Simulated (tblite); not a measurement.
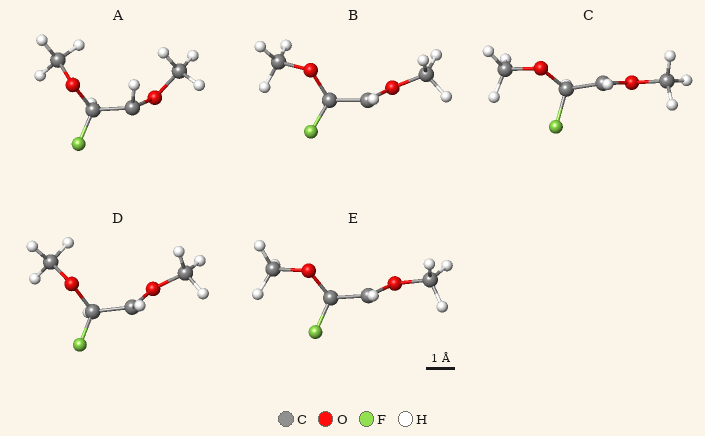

5 geometries from one relaxation of C$_{4}$H$_{8}$FO$_{2}$ (multiplicity 2), in shuffled order. The picture is a ball-and-stick view, seen face on.

Level of theory: tblite 0.8.0, GFN2-xTB geometry optimisation, gas phase. 

Question: Order the frames from highest to lowest energy.

Answer: A, D, B, E, C. They are steps 0, 58, 84, 126, 181, at +1.065 eV, +0.160 eV, +0.099 eV, +0.016 eV relative to the last. After 181 geometry steps the energy has fallen by 1.065 eV. An H atom moves most after the best rigid fit: 1.71 Å. By element the largest moves are H 1.71 Å, C 0.90 Å, F 0.77 Å, O 0.68 Å. Among the contacts that change: C–F 1.375 → 1.434 Å, C–C 1.509 → 1.467 Å, C–O 1.398 → 1.358 Å, C–H 1.108 → 1.075 Å. Among the angles between lasting bonds that change: O–C–H 106.5° → 120.6°, C–C–H 107.1° → 121.0°, C–O–C 105.3° → 115.9°. Groups turn about C–O by about 55°. Cost: 0.92 s on 1 thread of Arm Neoverse V1 (shared host).
